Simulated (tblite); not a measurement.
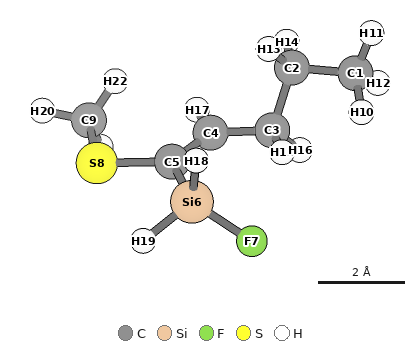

Figure 1. The structure as given in the input (ball-and-stick view, seen at a tilt; atoms are numbered from 1 in the order of the input).

**Geometry relaxation of C6H13FSSi**

The run: geometry relaxation of C6H13FSSi. Method and program: GFN2-xTB geometry optimisation, gas phase (tblite 0.8.0).

It belongs to a series of runs on one base structure; here: H on C replaced by nPr.

**Input file**
```
{"job": {"kind": "relax", "xc": "GFN2-xTB", "basis": "xTB"}, "charge": 0, "multiplicity": 1}
C     -3.227800     0.283900     0.484300
C     -1.902900     0.748900    -0.096000
C     -0.845000    -0.092300     0.666100
C      0.520100     0.240700     0.216000
C      1.367600    -0.614800    -0.300600
Si     0.886200    -2.374400    -0.572600
F      0.106400    -3.046900     0.757700
S      3.039300    -0.132000    -0.812300
C      3.246000     1.626300    -0.450700
H     -3.176000    -0.824400     0.629500
H     -4.067700     0.595800    -0.180000
H     -3.300200     0.712400     1.504000
H     -1.857500     0.548400    -1.168200
H     -1.762000     1.825900     0.125600
H     -1.118200    -1.127500     0.426900
H     -0.981400     0.044500     1.766200
H      0.850100     1.271700     0.364000
H      0.091400    -2.431700    -1.797400
H      2.150300    -3.117400    -0.819500
H      4.119100     1.954100    -1.056700
H      3.523100     1.753000     0.623200
H      2.328500     2.175200    -0.711300
```

The first line tells a small driver script what to run in tblite; the rest is the geometry in Å.

Run on 1 CPU thread, shared host.

Command:
```bash
OMP_NUM_THREADS=1 python <driver script> task.json out
```

**What the program printed**
```
step      E/eV     max force
  0    -794.55828    1.736
  1    -794.74694    1.109
  2    -794.84353    0.930
  3    -794.89132    0.882
  4    -794.96288    0.495
  5    -794.99413    0.473
  6    -795.01902    0.330
  7    -795.03453    0.222
  8    -795.04463    0.183
  9    -795.05187    0.196
 10    -795.05796    0.179
 11    -795.06301    0.146
 12    -795.06779    0.169
 13    -795.07322    0.176
 14    -795.07957    0.154
 15    -795.08600    0.154
 16    -795.09141    0.159
 17    -795.09552    0.160
 18    -795.09884    0.144
 19    -795.10233    0.126
 20    -795.10662    0.179
 21    -795.11128    0.233
 22    -795.11517    0.194
 23    -795.11806    0.100
 24    -795.12068    0.112
 25    -795.12368    0.132
 26    -795.12692    0.166
 27    -795.12961    0.115
 28    -795.13149    0.077
 29    -795.13302    0.079
 30    -795.13448    0.101
 31    -795.13574    0.077
 32    -795.13668    0.066
 33    -795.13745    0.065
 34    -795.13829    0.082
 35    -795.13925    0.084
 36    -795.14015    0.063
 37    -795.14084    0.066
 38    -795.14141    0.060
 39    -795.14203    0.056
 40    -795.14277    0.054
 41    -795.14355    0.052
 42    -795.14424    0.059
 43    -795.14482    0.054
 44    -795.14535    0.047
 45    -795.14584    0.047
 46    -795.14625    0.042
 47    -795.14657    0.046
 48    -795.14685    0.035
 49    -795.14714    0.037
 50    -795.14742    0.040
 51    -795.14768    0.035
 52    -795.14789    0.035
 53    -795.14806    0.030
 54    -795.14822    0.034
 55    -795.14840    0.039
 56    -795.14858    0.036
 57    -795.14872    0.027
 58    -795.14880    0.016
 59    -795.14886    0.018
 60    -795.14890    0.015
 61    -795.14894    0.015
 62    -795.14897    0.012
 63    -795.14901    0.014
 64    -795.14905    0.021
 65    -795.14911    0.028
 66    -795.14919    0.029
 67    -795.14928    0.024
 68    -795.14937    0.023
 69    -795.14945    0.020
 70    -795.14952    0.025
 71    -795.14959    0.024
 72    -795.14967    0.024
 73    -795.14977    0.025
 74    -795.14986    0.021
 75    -795.14993    0.018
 76    -795.14999    0.020
 77    -795.15007    0.022
 78    -795.15016    0.021
 79    -795.15024    0.020
 80    -795.15032    0.017
 81    -795.15038    0.019
 82    -795.15045    0.018
 83    -795.15052    0.016
 84    -795.15057    0.015
 85    -795.15062    0.013
 86    -795.15067    0.014
 87    -795.15072    0.013
 88    -795.15076    0.012
 89    -795.15080    0.011
 90    -795.15084    0.014
 91    -795.15087    0.014
 92    -795.15089    0.010
```

**Trajectory as extended XYZ (Å, eV, eV/Å), 5 of the 93 frames kept, from step=0 to step=92**
```
22
Properties=species:S:1:pos:R:3:forces:R:3 step=0 energy=-794.55828
C    -3.2278    0.2839    0.4843   -0.4010  -0.1330   0.2020
C    -1.9029    0.7489   -0.0960    0.2500  -0.0080   0.9370
C    -0.8450   -0.0923    0.6661   -0.7140   0.2130  -0.2180
C     0.5201    0.2407    0.2160    0.1120   1.2900   0.7350
C     1.3676   -0.6148   -0.3006    1.1240   0.2750  -0.1450
Si    0.8862   -2.3744   -0.5726    0.4350  -1.6710   0.1760
F     0.1064   -3.0469    0.7577    0.7830   0.5700  -1.3410
S     3.0393   -0.1320   -0.8123   -0.4720  -0.6760  -0.0880
C     3.2460    1.6263   -0.4507    0.4300   0.4700   0.4710
H    -3.1760   -0.8244    0.6295   -0.5120   0.8920  -0.4220
H    -4.0677    0.5958   -0.1800    0.4730  -0.3930   0.8490
H    -3.3002    0.7124    1.5040   -0.4350  -0.1520  -0.6640
H    -1.8575    0.5484   -1.1682    0.1600   0.1460   0.1350
H    -1.7620    1.8259    0.1256   -0.0100  -0.4900  -0.4100
H    -1.1182   -1.1275    0.4269    0.3900   0.1270   0.1910
H    -0.9814    0.0445    1.7662    0.2340   0.0820  -0.7280
H     0.8501    1.2717    0.3640   -0.4070  -0.1150   0.1140
H     0.0914   -2.4317   -1.7974   -0.3030  -0.1430   0.2600
H     2.1503   -3.1174   -0.8195   -0.5490   0.0490   0.3350
H     4.1191    1.9541   -1.0567   -0.7640  -0.1990   0.2910
H     3.5231    1.7530    0.6232   -0.4100  -0.0190  -0.7430
H     2.3285    2.1752   -0.7113    0.5860  -0.1140   0.0650
22
Properties=species:S:1:pos:R:3:forces:R:3 step=23 energy=-795.11806
C    -3.3264    0.3358    0.4797    0.0050   0.0090  -0.0050
C    -1.9294    0.7070   -0.0152   -0.0160   0.0420  -0.0370
C    -0.8290   -0.0595    0.7283   -0.0490  -0.0430   0.0210
C     0.5549    0.2731    0.2647   -0.0400   0.0380   0.0480
C     1.3962   -0.5967   -0.2910   -0.0310   0.0580  -0.0660
Si    1.0305   -2.4105   -0.6782    0.0560  -0.0040   0.0150
F     0.3532   -3.1033    0.6161   -0.0060   0.0040  -0.0540
S     3.0286   -0.1678   -0.8577   -0.0700  -0.0420   0.0380
C     3.2417    1.5954   -0.4684   -0.0310  -0.0100  -0.0240
H    -3.4763   -0.7416    0.4660    0.0700  -0.0090  -0.0360
H    -4.0843    0.7882   -0.1569    0.0260   0.0220  -0.0020
H    -3.4939    0.6847    1.4968    0.0890  -0.0040   0.0050
H    -1.8563    0.4898   -1.0819    0.0190  -0.0700  -0.0470
H    -1.7860    1.7818    0.1032    0.0530   0.0680   0.0460
H    -1.0153   -1.1230    0.6007   -0.0160  -0.0860   0.0490
H    -0.8983    0.1758    1.7941   -0.0280  -0.0050   0.0350
H     0.8490    1.2976    0.4526    0.0030   0.0420  -0.0290
H     0.0657   -2.5437   -1.7638   -0.0060  -0.0100   0.0590
H     2.2669   -3.1484   -0.8570    0.0080  -0.0170  -0.0270
H     4.1448    1.9007   -0.9905   -0.0190  -0.0240   0.0670
H     3.3602    1.7278    0.6048   -0.0320   0.0120  -0.0610
H     2.3930    2.1562   -0.8479    0.0160   0.0310   0.0030
22
Properties=species:S:1:pos:R:3:forces:R:3 step=46 energy=-795.14625
C    -3.2933    0.3618    0.4560    0.0050   0.0080  -0.0010
C    -1.8866    0.6938   -0.0259    0.0070  -0.0130   0.0150
C    -0.8297   -0.0726    0.7783    0.0090  -0.0120   0.0030
C     0.5501    0.2578    0.3078   -0.0080  -0.0080   0.0070
C     1.3694   -0.6031   -0.2916    0.0190   0.0320  -0.0080
Si    1.0327   -2.4229   -0.6784    0.0080   0.0260   0.0090
F     0.4054   -3.1627    0.6127   -0.0070   0.0270   0.0230
S     2.9744   -0.1481   -0.9047   -0.0050  -0.0090  -0.0050
C     3.1773    1.6090   -0.4868   -0.0030  -0.0090   0.0030
H    -3.4870   -0.7043    0.3550    0.0040   0.0210   0.0110
H    -4.0379    0.9027   -0.1235    0.0090   0.0060  -0.0140
H    -3.4109    0.6356    1.5027   -0.0020  -0.0180  -0.0050
H    -1.7881    0.4310   -1.0820   -0.0020   0.0120   0.0080
H    -1.7088    1.7681    0.0702   -0.0100  -0.0130  -0.0070
H    -1.0189   -1.1419    0.6866    0.0060   0.0000   0.0040
H    -0.9233    0.1993    1.8343    0.0030   0.0070  -0.0120
H     0.8412    1.2888    0.4724   -0.0120  -0.0290  -0.0090
H     0.0239   -2.5728   -1.7165   -0.0280   0.0010  -0.0190
H     2.2801   -3.1226   -0.9157    0.0240  -0.0260  -0.0220
H     4.1502    1.8847   -0.8826   -0.0040   0.0000   0.0250
H     3.1644    1.7305    0.5927   -0.0020   0.0280  -0.0110
H     2.4051    2.2073   -0.9624   -0.0100  -0.0330   0.0030
22
Properties=species:S:1:pos:R:3:forces:R:3 step=69 energy=-795.14945
C    -3.2838    0.3677    0.4493    0.0040  -0.0010  -0.0020
C    -1.8725    0.6879   -0.0259    0.0040  -0.0060   0.0010
C    -0.8201   -0.0819    0.7800    0.0020  -0.0070   0.0030
C     0.5584    0.2476    0.3080    0.0040  -0.0010   0.0060
C     1.3813   -0.6090   -0.2925   -0.0080  -0.0040   0.0030
Si    1.0262   -2.4248   -0.6815   -0.0020   0.0060  -0.0080
F     0.4318   -3.1415    0.6387    0.0090   0.0000  -0.0070
S     2.9905   -0.1482   -0.8840    0.0160  -0.0110  -0.0040
C     3.1570    1.6161   -0.4832    0.0000   0.0000   0.0020
H    -3.4894   -0.6949    0.3390    0.0010   0.0070   0.0070
H    -4.0192    0.9224   -0.1293    0.0080  -0.0010  -0.0030
H    -3.4016    0.6328    1.4980   -0.0040  -0.0060  -0.0040
H    -1.7704    0.4242   -1.0812   -0.0110   0.0060  -0.0030
H    -1.6898    1.7614    0.0684    0.0000  -0.0060   0.0020
H    -1.0094   -1.1510    0.6925   -0.0180  -0.0040  -0.0060
H    -0.9097    0.1931    1.8353   -0.0090   0.0080  -0.0020
H     0.8453    1.2781    0.4742    0.0040   0.0060   0.0040
H    -0.0183   -2.5644   -1.6889   -0.0010   0.0070   0.0190
H     2.2508   -3.1488   -0.9695    0.0020   0.0090   0.0020
H     4.1393    1.9026   -0.8453   -0.0020   0.0020  -0.0090
H     3.1038    1.7611    0.5919   -0.0010  -0.0070   0.0070
H     2.3895    2.1890   -0.9956    0.0030   0.0010  -0.0080
22
Properties=species:S:1:pos:R:3:forces:R:3 step=92 energy=-795.15089
C    -3.2823    0.3743    0.4386   -0.0010   0.0020   0.0010
C    -1.8678    0.6906   -0.0292   -0.0010  -0.0010  -0.0010
C    -0.8231   -0.0899    0.7760   -0.0020   0.0000   0.0000
C     0.5616    0.2434    0.3237    0.0010  -0.0040   0.0050
C     1.3893   -0.6126   -0.2711    0.0000   0.0000  -0.0010
Si    1.0238   -2.4213   -0.6774    0.0020  -0.0020   0.0000
F     0.5121   -3.1687    0.6596   -0.0030   0.0010   0.0060
S     3.0098   -0.1623   -0.8377   -0.0010   0.0070   0.0000
C     3.1523    1.6143   -0.4866    0.0010  -0.0020  -0.0020
H    -3.4889   -0.6886    0.3363    0.0050  -0.0030  -0.0050
H    -4.0127    0.9248   -0.1499   -0.0010   0.0050  -0.0030
H    -3.4081    0.6470    1.4843   -0.0020   0.0010   0.0030
H    -1.7646    0.4352   -1.0864   -0.0010   0.0000  -0.0010
H    -1.6803    1.7624    0.0742   -0.0010  -0.0030  -0.0010
H    -1.0137   -1.1581    0.6731    0.0020  -0.0020   0.0000
H    -0.9248    0.1728    1.8333    0.0010   0.0000   0.0000
H     0.8483    1.2721    0.5021    0.0000  -0.0020   0.0020
H    -0.0788   -2.5441   -1.6216   -0.0080  -0.0050  -0.0020
H     2.2358   -3.1250   -1.0533    0.0020  -0.0010  -0.0020
H     4.1337    1.9032   -0.8493    0.0010   0.0050  -0.0010
H     3.0865    1.7901    0.5833    0.0060  -0.0010   0.0000
H     2.3815    2.1597   -1.0236    0.0010   0.0050   0.0010
```

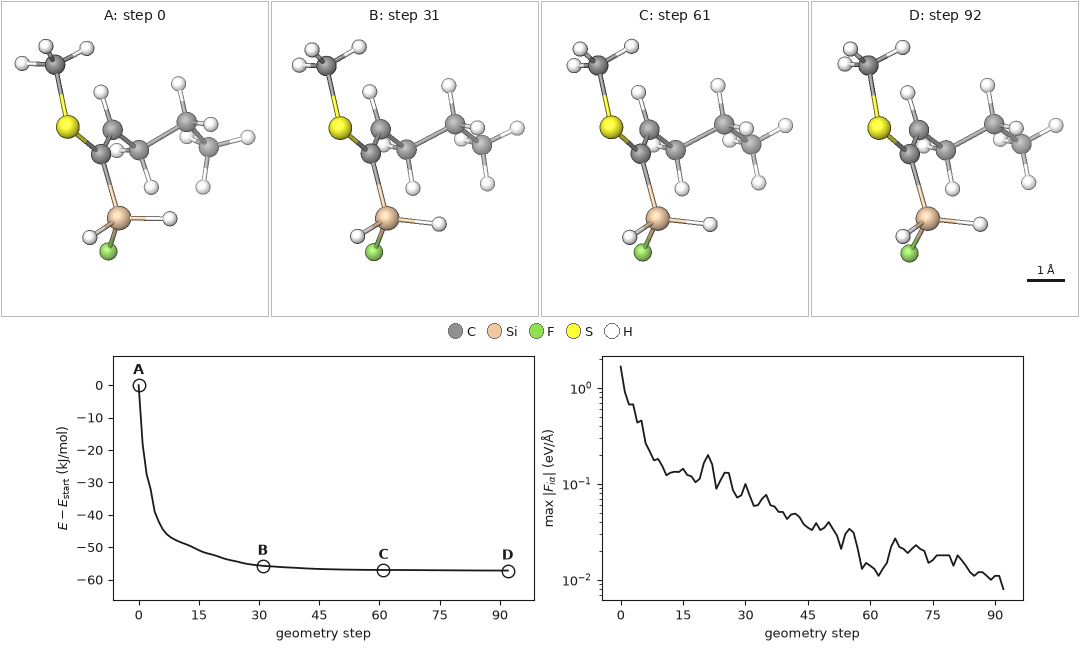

Figure 2. Frames of the relaxation (ball-and-stick view, seen at a tilt) above the curves, on which the letters mark them (steps are counted from 0).

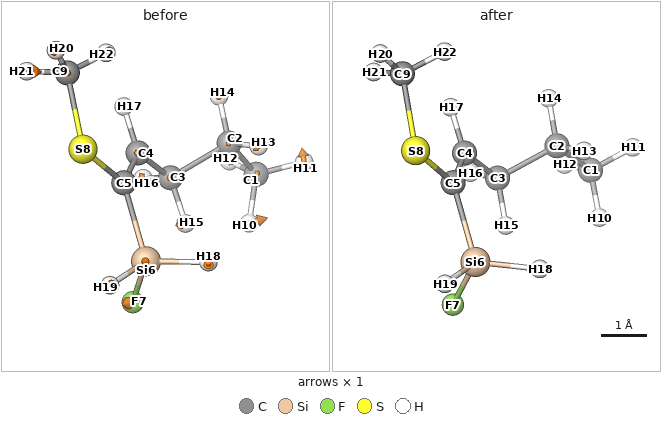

Figure 3. Before (left) and after (right) the relaxation, at one scale (ball-and-stick view, seen at a tilt). The orange arrows give the displacements, at true length. The largest move after the best rigid fit is that of H10, 0.45 Å. Largest moves by element: H 0.45 Å, F 0.43 Å, Si 0.18 Å, C 0.12 Å, S 0.05 Å. Among the contacts that change: Si6–F7 1.682 → 1.615 Å, C5–Si6 1.844 → 1.889 Å, C5–S8 1.814 → 1.775 Å, Si6–H19 1.487 → 1.451 Å. Among the angles that change: F7–Si6–H18 113.3° → 104.9°, C1–C2–C3 103.9° → 111.5°, H18–Si6–H19 107.7° → 115.0°. Over 92 geometry steps the energy falls by 57.2 kJ/mol. The largest force component goes from 1.7 to 0.008 eV/Å. (Atoms are counted from 1 in the order of the input.)

**Key numbers**

| quantity | value |
| --- | --- |
| outcome | converged |
| total energy | −795.1509 eV |
| wall time | 1.5 s |
| peak memory | 0.18 GiB |

Hardware used: one thread of Arm Neoverse N1. The machine was shared with other jobs.
